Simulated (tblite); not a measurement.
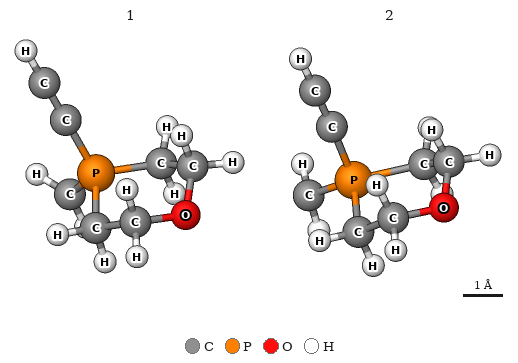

Two geometries of C7H11OP, drawn at one scale. One is the start of a relaxation, the other its converged end. A ball-and-stick model, seen from a free direction.

These are results of tblite, GFN2-xTB geometry optimisation, gas phase, not measurements. 

Question: Which geometry has the lower energy?

Answer: Structure 2 is the relaxed one. The atom that moves furthest after the best rigid fit is an H atom (0.68 Å). Largest moves by element: H 0.68 Å, C 0.53 Å, P 0.33 Å, O 0.27 Å. Some distances before and after: C–P 1.760 → 1.889 Å, C–P 1.762 → 1.832 Å, C–O 1.444 → 1.405 Å, C–P 1.735 → 1.700 Å. Among the angles between lasting bonds that change: C–P–C 104.4° → 133.9°, C–P–C 113.9° → 99.6°, P–C–H 122.0° → 110.8°. Over 92 geometry steps the energy falls by 112.5 kJ/mol.

The GFN2-xTB geometry optimisation behind this (20 atoms in its input) took 0.62 s (wall time) on one thread of Intel Xeon 6975P-C, with a peak memory of 0.18 GiB. The host was shared with other jobs.
